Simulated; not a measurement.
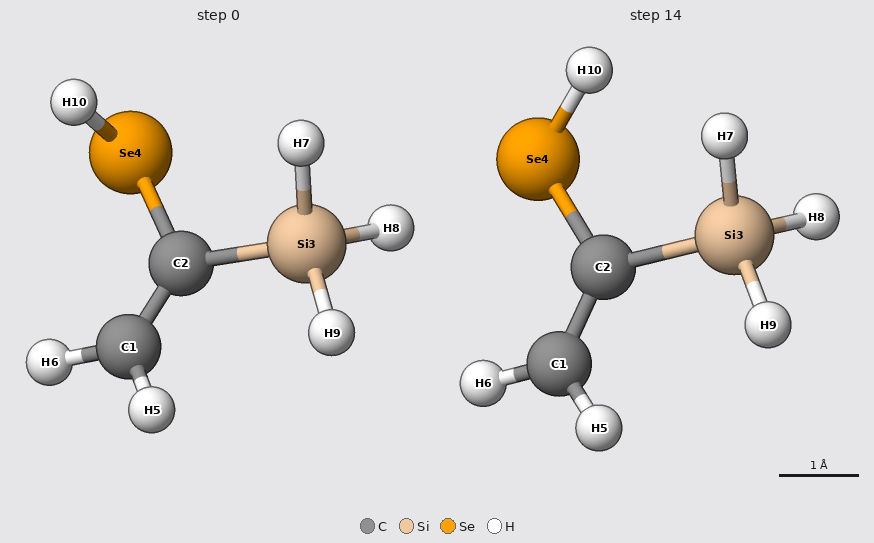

The structure of C₂H₆SeSi (coarse preliminary run) before (left) and after (right) a relaxation, at one scale.

The picture is a ball-and-stick view, seen at a tilt.

The start comes from a force field.

Level of theory: RKS PBE-D4/def2-SVP.

Input file:
```yaml
crystal:
  periodic: [false, false, false]
  atoms:
    - {symbol: C, position_ang: [-1.143500, 0.926100, -0.140600]}
    - {symbol: C, position_ang: [-0.233600, 0.081000, -0.413900]}
    - {symbol: Si, position_ang: [0.475500, -0.938500, 0.922100]}
    - {symbol: Se, position_ang: [0.485600, -0.133000, -2.212900]}
    - {symbol: H, position_ang: [-1.563000, 1.105300, 0.839700]}
    - {symbol: H, position_ang: [-1.618200, 1.584200, -0.953200]}
    - {symbol: H, position_ang: [1.978000, -0.667400, 1.019300]}
    - {symbol: H, position_ang: [0.333100, -2.346700, 0.630600]}
    - {symbol: H, position_ang: [-0.117600, -0.594700, 2.266100]}
    - {symbol: H, position_ang: [1.486700, 0.932500, -1.954300]}
basis:
  gaussian: {orbitals: def2-SVP}
hamiltonian: {xc: pbe, dispersion: d4}
relax: {f_tol: 0.03, max_steps: 200}
```

Launched with:
```bash
dft run in.yaml --threads 4 --pin off --events-out ev --progress --plain --max-ram 10444MiB
```

### Summarise the run.

Over 12 accepted moves (14 points after the start) the energy falls by 10.8 kcal/mol. The largest force component goes from 4.3 to 0.0074 eV/Å. The line search rejected the trial steps at points 6, 10 of the run, counted from 0. The forces were under the threshold at step 11 (counted from 0), but the run went on from there. The atom that moves furthest after the best rigid fit is H10 (1.09 Å). Largest moves by element: H 1.09 Å, Se 0.45 Å, C 0.24 Å, Si 0.17 Å. Some distances before and after: C1–C2 1.272 → 1.352 Å, C2–Si3 1.824 → 1.885 Å, Si3–H8 1.445 → 1.504 Å, C1–H6 1.148 → 1.104 Å. Bond angles that change, for instance: C2–C1–H5 125.6° → 120.4°, C2–Se4–H10 90.5° → 95.1°, H5–C1–H6 112.7° → 116.6°. Among other motions, groups turn about C2–Se4 by about 65°.

The run behind this (10 atoms in its input) took 21 s (wall time) on 4 threads of Arm Neoverse V1. The host was shared, so the time is rough. The program was a development build.
